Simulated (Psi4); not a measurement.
# Run report: Ge2H8, interaction calculation (part 1 of 3)

Ge2H8, computed with MP2/cc-pVDZ, RHF (Psi4 1.11).

The geometry comes from this level: GFN2-xTB.

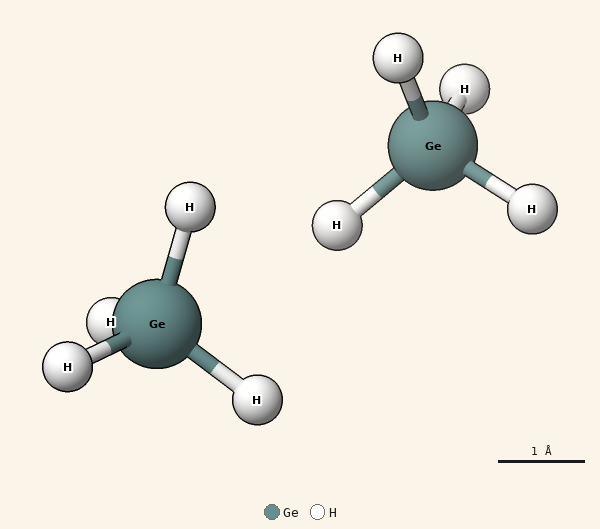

The structure (ball-and-stick view, seen at a tilt). Sticks mark near contacts.

### The input (calc.in)
```
memory 1.6 GB

molecule geom {
  0 1
  Ge    -1.148840    -1.771690    -0.392960
  H     -0.024160    -2.377840     0.360450
  H     -2.302450    -1.577030     0.518470
  H     -1.546610    -2.679870    -1.496000
  H     -0.730180    -0.464580    -0.955220
  --
  0 1
  Ge     1.149190     1.772390     0.393990
  H      2.071430     2.802080     0.933920
  H      1.588220     0.429320     0.844300
  H      1.168900     1.831650    -1.088000
  H     -0.225520     2.035560     0.881040
  symmetry c1
  no_reorient
  no_com
}

set basis cc-pVDZ
set reference rhf
set freeze_core true
set df_basis_scf def2-universal-jkfit

e = energy('mp2', bsse_type=['cp', 'nocp'])
```

Machine: 1 thread of Intel Xeon @ 2.90GHz (Ice Lake), 64 GiB of memory available, shared host.

Command:
```bash
psi4 -n 1 calc.in calc.out
```

### Log
```
Psi4 1.11 release

  //>>>>>>>>>>>>>>>>>>>>>>>>>>>>>>>>>>>//
  //   ManyBody Setup: N-Body Levels 2 //
  //<<<<<<<<<<<<<<<<<<<<<<<<<<<<<<<<<<<//

    Model chemistry "(auto)" (§A):          5
        Number of 1-body computations:      4 (nocp: 2, cp: 2, vmfc_compute: 0)
        Number of 2-body computations:      1 (nocp: 1, cp: 1, vmfc_compute: 0)

    -----------------------------------------------------------------------
                               Psi4 1.11 release

    h
    h
    h

    -----------------------------------------------------------------------

    Memory:     1.5 GiB
    Threads:    1
                ecpint, einsums, f̶o̶r̶t̶e̶, gauxc, gcp, g̶d̶m̶a̶, geometric, g̶p̶u̶_̶d̶f̶c̶c̶,
                i̶n̶t̶e̶g̶r̶a̶t̶o̶r̶x̶x̶, i̶p̶i̶, libefp, m̶d̶i̶, m̶p̶2̶d̶, m̶r̶c̶c̶, ooo,
                o̶p̶e̶n̶f̶e̶r̶m̶i̶o̶n̶p̶s̶i̶4̶, pcmsolver, p̶s̶i̶4̶f̶o̶c̶k̶c̶i̶, p̶s̶i̶x̶a̶s̶,
                p̶y̶e̶i̶n̶s̶u̶m̶s̶, r̶e̶s̶p̶, s̶i̶m̶i̶n̶t̶, s̶n̶s̶m̶p̶2̶,
                v̶2̶r̶d̶m̶_̶c̶a̶s̶s̶c̶f̶

    SCF Algorithm Type (re)set to DF.

   => Loading Basis Set <=

    Name: CC-PVDZ
    Role: ORBITAL
    Keyword: BASIS

         ---------------------------------------------------------
                                   SCF
                              RHF Reference
                        1 Threads,   1525 MiB Core
         ---------------------------------------------------------

  ==> Geometry <==

    Molecular point group: c1
    Full point group: C1

    Geometry (in Bohr), charge = 0, multiplicity = 1:

       Center              X                  Y                   Z               Mass
    ------------   -----------------  -----------------  -----------------  -----------------
         GE          -2.170992961971    -3.348008879212    -0.742586778260    73.921177761000
         H           -0.045655783191    -4.493466370159     0.681151781921     1.007825032230
         H           -4.350999917560    -2.980154791631     0.979766304266     1.007825032230
         H           -2.922669322894    -5.064220351831    -2.827030283685     1.007825032230
         H           -1.379840222287    -0.877928963365    -1.805104189560     1.007825032230

  Running in c1 symmetry.

  Rotational constants: A =      2.85182  B =      0.04611  C =      0.04611 [cm^-1]
  Rotational constants: A =  85495.40348  B =   1382.42491  C =   1382.37020 [MHz]
  Nuclear repulsion =   46.980196278492535

  Charge       = 0
  Multiplicity = 1
  Electrons    = 36
  Nalpha       = 18
  Nbeta        = 18

  ==> Algorithm <==

  SCF Algorithm Type is DF.
  DIIS enabled.
  MOM disabled.
  Fractional occupation disabled.
  Guess Type is SAD.
  Energy threshold   = 1.00e-08
  Density threshold  = 1.00e-08
  Integral threshold = 1.00e-12

  ==> Primary Basis <==

  Basis Set: CC-PVDZ
    Blend: CC-PVDZ
    Number of shells: 23
    Number of basis functions: 47
    Number of Cartesian functions: 49
    Spherical Harmonics?: true
    Max angular momentum: 2

   => Loading Basis Set <=

    Name: DEF2-UNIVERSAL-JKFIT
    Role: JKFIT
    Keyword: DF_BASIS_SCF

  ==> Integral Setup <==

  DFHelper Memory: AOs need 0.007 GiB; user supplied 1.118 GiB.
  SCF_SUBTYPE=INCORE selected. In-core MEM_DF algorithm will be used.
  Using in-core AOs.

  ==> MemDFJK: Density-Fitted J/K Matrices <==

    J tasked:                   Yes
    K tasked:                   Yes
    wK tasked:                   No
    Memory [MiB]:              1144
    Algorithm:                 Core
    Schwarz Cutoff:           1E-12
    Mask sparsity (%):       0.0000
    Fitting Condition:        1E-10

   => Auxiliary Basis Set <=

  Basis Set: DEF2-UNIVERSAL-JKFIT
    Blend: DEF2-UNIVERSAL-JKFIT
    Number of shells: 84
    Number of basis functions: 338
    Number of Cartesian functions: 451
    Spherical Harmonics?: true
    Max angular momentum: 5

  Minimum eigenvalue in the overlap matrix is 1.3021325546E-02.
  Reciprocal condition number of the overlap matrix is 3.2925859237E-03.
    Using symmetric orthogonalization.

  ==> Pre-Iterations <==

  SCF Guess: Superposition of Atomic Densities via on-the-fly atomic UHF (no occupation information).

   -------------------------
    Irrep   Nso     Nmo
   -------------------------
     A         47      47
   -------------------------
    Total      47      47
   -------------------------

  ==> Iterations <==

                           Total Energy        Delta E     RMS |[F,P]|

   @DF-RHF iter SAD: -2073.54101686754575   -2.07354e+03   0.00000e+00
   @DF-RHF iter   1: -2076.99779661161256   -3.45678e+00   2.31132e-02 ADIIS/DIIS
   @DF-RHF iter   2: -2077.58420324936060   -5.86407e-01   8.26876e-03 ADIIS/DIIS
   @DF-RHF iter   3: -2077.63753937439469   -5.33361e-02   7.55231e-04 ADIIS/DIIS
   @DF-RHF iter   4: -2077.63925455865592   -1.71518e-03   1.48308e-04 ADIIS/DIIS
   @DF-RHF iter   5: -2077.63934579724355   -9.12386e-05   2.00481e-05 DIIS
   @DF-RHF iter   6: -2077.63934732564576   -1.52840e-06   1.55063e-06 DIIS
   @DF-RHF iter   7: -2077.63934733323140   -7.58564e-09   9.96511e-08 DIIS
   @DF-RHF iter   8: -2077.63934733325505   -2.36469e-11   7.50873e-09 DIIS
  Energy and wave function converged.

  ==> Post-Iterations <==

    Orbital Energies [Eh]
    ---------------------

    Doubly Occupied:

       1A   -405.276147     2A    -52.180427     3A    -46.269033
       4A    -46.269028     5A    -46.269017     6A     -7.199463
       7A     -5.174252     8A     -5.174249     9A     -5.174238
      10A     -1.641937    11A     -1.641916    12A     -1.641878
      13A     -1.637131    14A     -1.637122    15A     -0.751266
      16A     -0.478463    17A     -0.477689    18A     -0.477359

    Virtual:

      19A      0.172131    20A      0.172361    21A      0.172968
      22A      0.211201    23A      0.411335    24A      0.411644
      25A      0.411786    26A      0.494814    27A      0.532521
      28A      0.532576    29A      0.633570    30A      0.633795
      31A      0.634447    32A      0.775365    33A      1.160553
      34A      1.161860    35A      1.162453    36A      1.471857
      37A      1.472207    38A      1.472679    39A      1.760493
      40A      1.763094    41A      1.766986    42A      2.004808
      43A      2.005782    44A      2.087630    45A      2.218141
      46A      2.218679    47A      2.220536

    Final Occupation by Irrep:
              A
    DOCC [    18 ]
    NA   [    18 ]
    NB   [    18 ]

  @DF-RHF Final Energy: -2077.63934733325505

   => Energetics <=

    Nuclear Repulsion Energy =             46.9801962784925351
    One-Electron Energy =               -2990.4978555553348087
    Two-Electron Energy =                 865.8783119435872777
    Total Energy =                      -2077.6393473332545909

Computation Completed

Properties will be evaluated at   0.000000,   0.000000,   0.000000 [a0]

Properties computed using the SCF density matrix

 Multipole Moments:

 ------------------------------------------------------------------------------------
     Multipole            Electronic (a.u.)      Nuclear  (a.u.)        Total (a.u.)
 ------------------------------------------------------------------------------------

 L = 1.  Multiply by 2.5417464519 to convert [e a0] to [Debye]
 Dipole X            :         78.1745285          -78.1709400            0.0035885
 Dipole Y            :        120.5577163         -120.5520546            0.0056617
 Dipole Z            :         26.7342083          -26.7339933            0.0002150
 Magnitude           :                                                    0.0067066

 ------------------------------------------------------------------------------------

	total time  =          1 seconds =       0.02 minutes

  //>>>>>>>>>>>>>>>>>>>>>>>>>>>>>>>>>>>//
  //               DFMP2               //
  //<<<<<<<<<<<<<<<<<<<<<<<<<<<<<<<<<<<//

   => Loading Basis Set <=

    Name: (CC-PVDZ AUX)
    Role: RIFIT
    Keyword: DF_BASIS_MP2

	 --------------------------------------------------------
	                          DF-MP2
	      2nd-Order Density-Fitted Moller-Plesset Theory
	              RMP2 Wavefunction,   1 Threads

	 --------------------------------------------------------

   => Auxiliary Basis Set <=

  Basis Set: (CC-PVDZ AUX)
    Blend: CC-PVDZ-RI
    Number of shells: 54
    Number of basis functions: 170
    Number of Cartesian functions: 205
    Spherical Harmonics?: true
    Max angular momentum: 4

	 --------------------------------------------------------
	                 NBF =    47, NAUX =   170
	 --------------------------------------------------------
	   CLASS    FOCC     OCC    AOCC    AVIR     VIR    FVIR
	   PAIRS       9      18       9      29      29       0
	 --------------------------------------------------------

	-----------------------------------------------------------
	 ==================> DF-MP2 Energies <====================
	-----------------------------------------------------------
	 Reference Energy          =   -2077.6393473332550457 [Eh]
	 Singles Energy            =      -0.0000000000000000 [Eh]
	 Same-Spin Energy          =      -0.0212996656205013 [Eh]
	 Opposite-Spin Energy      =      -0.1126317117772085 [Eh]
	 Correlation Energy        =      -0.1339313773977098 [Eh]
	 Total Energy              =   -2077.7732787106529031 [Eh]
	-----------------------------------------------------------
	 ================> DF-SCS-MP2 Energies <==================
	-----------------------------------------------------------
	 SCS Same-Spin Scale       =       0.3333333333333333 [-]
	 SCS Opposite-Spin Scale   =       1.2000000000000000 [-]
	 SCS Same-Spin Energy      =      -0.0070998885401671 [Eh]
	 SCS Opposite-Spin Energy  =      -0.1351580541326502 [Eh]
	 SCS Correlation Energy    =      -0.1422579426728173 [Eh]
	 SCS Total Energy          =   -2077.7816052759280865 [Eh]
	-----------------------------------------------------------

	total time  =          0 seconds =       0.00 minutes

    Psi4 run time: 0:00:01.51

    -----------------------------------------------------------------------
                               Psi4 1.11 release

    h
    h
    h

    -----------------------------------------------------------------------

    Memory:     1.5 GiB
    Threads:    1
                ecpint, einsums, f̶o̶r̶t̶e̶, gauxc, gcp, g̶d̶m̶a̶, geometric, g̶p̶u̶_̶d̶f̶c̶c̶,
                i̶n̶t̶e̶g̶r̶a̶t̶o̶r̶x̶x̶, i̶p̶i̶, libefp, m̶d̶i̶, m̶p̶2̶d̶, m̶r̶c̶c̶, ooo,
                o̶p̶e̶n̶f̶e̶r̶m̶i̶o̶n̶p̶s̶i̶4̶, pcmsolver, p̶s̶i̶4̶f̶o̶c̶k̶c̶i̶, p̶s̶i̶x̶a̶s̶,
                p̶y̶e̶i̶n̶s̶u̶m̶s̶, r̶e̶s̶p̶, s̶i̶m̶i̶n̶t̶, s̶n̶s̶m̶p̶2̶,
                v̶2̶r̶d̶m̶_̶c̶a̶s̶s̶c̶f̶

    SCF Algorithm Type (re)set to DF.

  ==> Geometry <==

    Molecular point group: c1
    Full point group: C1

    Geometry (in Bohr), charge = 0, multiplicity = 1:

       Center              X                  Y                   Z               Mass
    ------------   -----------------  -----------------  -----------------  -----------------
         GE           2.171654366115     3.349331687500     0.744533196169    73.921177761000
         H            3.914435388057     5.295163781623     1.764853023088     1.007825032230
         H            3.001300826975     0.811297220182     1.595495767724     1.007825032230
         H            2.208900868048     3.461316857695    -2.056022024498     1.007825032230
         H           -0.426171035813     3.846650911937     1.664924305573     1.007825032230

  Running in c1 symmetry.

  Rotational constants: A =      2.85132  B =      0.04607  C =      0.04607 [cm^-1]
  Rotational constants: A =  85480.38502  B =   1381.28607  C =   1381.26332 [MHz]
  Nuclear repulsion =   46.982469554915497

  Charge       = 0
  Multiplicity = 1
  Electrons    = 36
  Nalpha       = 18
  Nbeta        = 18

   => Auxiliary Basis Set <=

  Basis Set: DEF2-UNIVERSAL-JKFIT
    Blend: DEF2-UNIVERSAL-JKFIT
    Number of shells: 84
    Number of basis functions: 338
    Number of Cartesian functions: 451
    Spherical Harmonics?: true
    Max angular momentum: 5

  Minimum eigenvalue in the overlap matrix is 1.3019127162E-02.
  Reciprocal condition number of the overlap matrix is 3.2918958371E-03.
    Using symmetric orthogonalization.

  ==> Iterations <==

                           Total Energy        Delta E     RMS |[F,P]|

   @DF-RHF iter SAD: -2073.54123630083541   -2.07354e+03   0.00000e+00
   @DF-RHF iter   1: -2076.99782308173098   -3.45659e+00   2.31129e-02 ADIIS/DIIS
   @DF-RHF iter   2: -2077.58419821612461   -5.86375e-01   8.26845e-03 ADIIS/DIIS
   @DF-RHF iter   3: -2077.63752928339909   -5.33311e-02   7.55243e-04 ADIIS/DIIS
   @DF-RHF iter   4: -2077.63924456289669   -1.71528e-03   1.48307e-04 ADIIS/DIIS
   @DF-RHF iter   5: -2077.63933580076491   -9.12379e-05   2.00457e-05 DIIS
   @DF-RHF iter   6: -2077.63933732876330   -1.52800e-06   1.55022e-06 DIIS
   @DF-RHF iter   7: -2077.63933733634804   -7.58473e-09   9.95903e-08 DIIS
   @DF-RHF iter   8: -2077.63933733637168   -2.36469e-11   7.49318e-09 DIIS
  Energy and wave function converged.

  ==> Post-Iterations <==

    Final Occupation by Irrep:
              A
    DOCC [    18 ]
    NA   [    18 ]
    NB   [    18 ]

  @DF-RHF Final Energy: -2077.63933733637168

   => Energetics <=

    Nuclear Repulsion Energy =             46.9824695549154967
    One-Electron Energy =               -2990.5026115642890545
    Two-Electron Energy =                 865.8808046730017622
    Total Energy =                      -2077.6393373363716819

Computation Completed

Properties will be evaluated at   0.000000,   0.000000,   0.000000 [a0]

Properties computed using the SCF density matrix

 Multipole Moments:

 ------------------------------------------------------------------------------------
     Multipole            Electronic (a.u.)      Nuclear  (a.u.)        Total (a.u.)
 ------------------------------------------------------------------------------------

 L = 1.  Multiply by 2.5417464519 to convert [e a0] to [Debye]
 Dipole X            :        -78.1945968           78.1914058           -0.0031911
 Dipole Y            :       -120.5972452          120.5930428           -0.0042024
 Dipole Z            :        -26.7921359           26.7943133            0.0021774
 Magnitude           :                                                    0.0057082

 ------------------------------------------------------------------------------------

	total time  =          1 seconds =       0.02 minutes

  //>>>>>>>>>>>>>>>>>>>>>>>>>>>>>>>>>>>//
  //               DFMP2               //
  //<<<<<<<<<<<<<<<<<<<<<<<<<<<<<<<<<<<//

   => Auxiliary Basis Set <=

  Basis Set: (CC-PVDZ AUX)
    Blend: CC-PVDZ-RI
    Number of shells: 54
    Number of basis functions: 170
    Number of Cartesian functions: 205
    Spherical Harmonics?: true
    Max angular momentum: 4

	 --------------------------------------------------------
	                 NBF =    47, NAUX =   170
	 --------------------------------------------------------
	   CLASS    FOCC     OCC    AOCC    AVIR     VIR    FVIR
	   PAIRS       9      18       9      29      29       0
	 --------------------------------------------------------
```

Time and hardware: the Psi4 run behind this (10 atoms in its input) needed 16 s on one thread of Intel Xeon Platinum 8375C (Ice Lake). The machine was shared with other jobs.
